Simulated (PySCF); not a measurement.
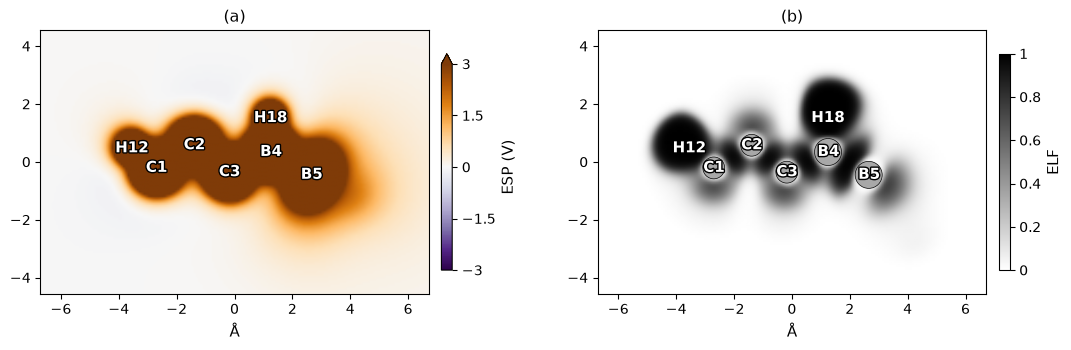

Figure 1: C₄H₁₁B₂F₃Si (SMILES CCCBB[SiH2]C(F)(F)F). (a) molecular electrostatic potential; (b) ELF on the plane of atoms C1, C2 and C3. Grey discs cover the atomic cores in the ELF map.

Geometry: GFN2-xTB.

Computed with PySCF, PBE0/pcSseg-1, SCF density, gas phase, non-relativistic.

Input file:

```
{"job": {"kind": "nmr", "xc": "PBE0", "basis": "pcSseg-1"}, "charge": 0, "multiplicity": 1}
C      3.211841     1.081145     0.097111
C      2.268157     0.083047    -0.565423
C      1.074559    -0.248842     0.334031
B      0.003190    -1.259542    -0.255243
B     -1.288193    -1.795139     0.549418
Si    -3.006006    -0.846024     0.494706
C     -2.694970     1.008442    -0.065823
F     -3.807403     1.762979    -0.147575
F     -2.105322     1.080780    -1.282557
F     -1.861992     1.668287     0.777169
H      3.599441     0.679584     1.031873
H      4.053972     1.305095    -0.554337
H      2.691096     2.011432     0.315226
H      2.817928    -0.832058    -0.797105
H      1.905890     0.500493    -1.506863
H      1.449418    -0.605403     1.298561
H      0.552778     0.685442     0.566628
H      0.176887    -1.590545    -1.372017
H     -1.299936    -2.796889     1.162618
H     -3.755095    -0.613467     1.741853
H     -3.995159    -1.261872    -0.513318
```

Run with:

```sh
OMP_NUM_THREADS=1 python probes_run.py task.json out
```

**What do the fields say about this system?**

Atoms in the plane: C, B and H.
C–C (1.53 Å): the ELF peaks at about 0.95 between the atoms; localised, covalent bonding.
C–B (1.59 Å): the ELF peaks at about 0.95 between the atoms (localised, covalent bonding).
B–B (1.61 Å): the ELF peaks at about 1 between the atoms: a covalent bond.
C–H (1.09 Å): the ELF climbs to about 1 towards the hydrogen, as it does in any bond to H (a covalent bond by its length).
The potential has no marked negative region in this plane.

Time and hardware: the PBE0/pcSseg-1 NMR shielding run behind this (21 atoms in its input) took 1.9 min (wall time) on one thread of Arm Neoverse N1, with a peak memory of 1.1 GiB. The host was shared, so the time is rough.
